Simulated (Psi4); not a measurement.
Energy and gradient calculation of AlH$_{3}$O

The run: energy and gradient calculation of AlH$_{3}$O (AlH2(OH)), multiplicity 3, SMILES [H][Al]([H])[OH]. Method and program: SOS-MP2/3-21G, UHF (Psi4 1.11).

The run did not end well. The geometry is that of the parent species in another charge or spin state. The geometry comes from this level: GFN2-xTB.

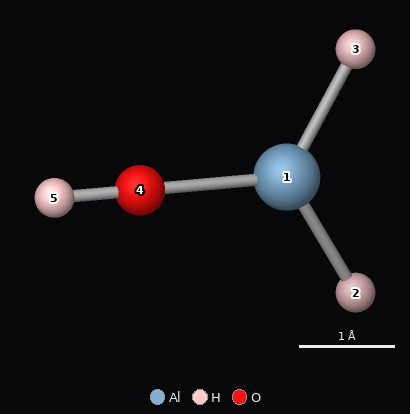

*The structure (ball-and-stick view, seen at a tilt; atoms are numbered from 1 in the order of the input). Sticks mark near contacts.*

Bond lengths as drawn: Al–H 1.53 Å, Al–O 1.64 Å and H–O 0.95 Å.

### Input (run.py)
```python
import psi4

psi4.set_memory('1600 MB')
psi4.set_num_threads(1)
psi4.set_output_file('run.log', False)

with open('alh3o.xyz') as f:
    atoms = ''.join(f.readlines()[2:])
molecule = psi4.geometry('0 3\n' + atoms + 'no_reorient\nno_com')

psi4.set_options({
    'reference': 'uhf',
    'freeze_core': True,
    'mp2_type': 'conv',
    'scf_type': 'pk',
    'maxiter': 200,
    'damping_percentage': 30,
    'guess': 'sap',
    'd_convergence': 1e-06,
})

E = psi4.gradient('sos-mp2/3-21G')
print('gradient / Eh bohr^-1')
print(E.np.round(6))
for k, v in sorted(psi4.core.scalar_variables().items()):
    print(f'{k:45s} {v:18.10f}')
```

### File alh3o.xyz
```
5
AlH3O
Al     0.271770     0.451120    -0.109270
H      1.798980     0.417230    -0.221380
H     -0.481020     1.769010    -0.311810
O     -0.555450    -0.920030     0.226660
H     -1.034280    -1.717330     0.415800
```

Run on 1 thread of Intel Xeon @ 2.50GHz (Skylake/Cascade Lake), 64 GiB of memory available, shared host.

Launched with:
```bash
python run.py
```

### The program's output
```
----------------------------------------------------------
                                   FINDIF
         ----------------------------------------------------------

    Generating geometries for use with 3-point formula.
    Displacement size will be 5.00e-03.

    Number of symmetric SALCs is 9.
    Translations projected? 1. Rotations projected? 1.

bse, c̶c̶t̶3̶, c̶f̶o̶u̶r̶, c̶h̶e̶m̶p̶s̶2̶, cppe, ddx, dftd3, dftd4, dkh,
                ecpint, einsums, f̶o̶r̶t̶e̶, gauxc, gcp, g̶d̶m̶a̶, geometric, g̶p̶u̶_̶d̶f̶c̶c̶,
                i̶n̶t̶e̶g̶r̶a̶t̶o̶r̶x̶x̶, i̶p̶i̶, libefp, m̶d̶i̶, m̶p̶2̶d̶, m̶r̶c̶c̶, ooo,
                o̶p̶e̶n̶f̶e̶r̶m̶i̶o̶n̶p̶s̶i̶4̶, pcmsolver, p̶s̶i̶4̶f̶o̶c̶k̶c̶i̶, p̶s̶i̶x̶a̶s̶,
                p̶y̶e̶i̶n̶s̶u̶m̶s̶, r̶e̶s̶p̶, s̶i̶m̶i̶n̶t̶, s̶n̶s̶m̶p̶2̶,
                v̶2̶r̶d̶m̶_̶c̶a̶s̶s̶c̶f̶

         ----------------------------------------------------------
                                   FINDIF
         ----------------------------------------------------------

  Using finite-differences of energies to determine gradients.
    Generating geometries for use with 3-point formula.
    Displacement size will be 5.00e-03.
    Number of atoms is 5.
    Number of symmetric SALCs is 9.
    Translations projected? 1. Rotations projected? 1.
    Number of geometries (including reference) is 19.
 19 displacements needed ...

  //>>>>>>>>>>>>>>>>>>>>>>>>>>>>>>>>>>>//
  //    FiniteDifference Computations  //
  //<<<<<<<<<<<<<<<<<<<<<<<<<<<<<<<<<<<//
```

### What the run reported

- outcome: not converged
- wall time: 6.6 s
- peak memory: 0.18 GiB

### Diagnosis

The run did not converge: “psi4.driver.p4util.exceptions.SCFConvergenceError: Could not converge SCF iterations in 200 iterations.” Its last values are not results.
